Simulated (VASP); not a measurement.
# The band structure of SnSe bilayer, by element

SnSe bilayer, with a = 4.490 Å and b = 4.269 Å in the plane. Computed with PBE in VASP (a plane-wave cutoff of 350 eV and 7 × 7 × 1 k-points). The size of the dots shows how much of each state lies on each element, as shares of the weight projected on atoms.

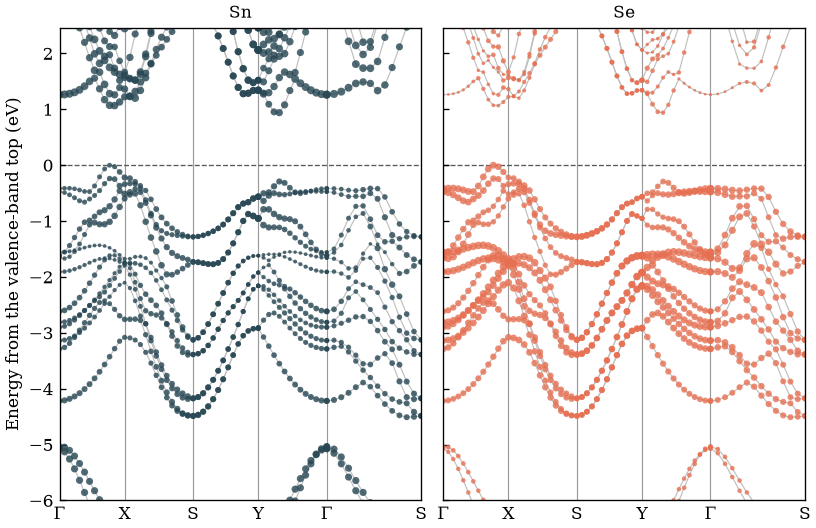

At the valence-band top, between X and Γ (about 23 % of the way from X), 67 % of the weight lies on Se and 33 % on Sn. At the conduction-band bottom, between Y and Γ (about 31 % of the way from Y), 72 % of the weight lies on Sn and 28 % on Se. On the lines shown, the highest filled state is between X and Γ (about 23 % of the way from X), the lowest empty one between Y and Γ (about 31 % of the way from Y). That makes an indirect gap of 0.94 eV. Vertical transitions start at 1.07 eV, between X and Γ (about 23 % of the way from X). PBE as a rule gives too small a gap, so the measured one is probably larger. Spin–orbit coupling is left out.

The run (VASP, SCF and bands, PBE+D3(BJ), SnSe, 8 atoms, k-mesh 7×7×1, cutoff 350 eV) took 56 s on 4 MPI ranks of AMD EPYC 9R14 (Zen 4), shared host.
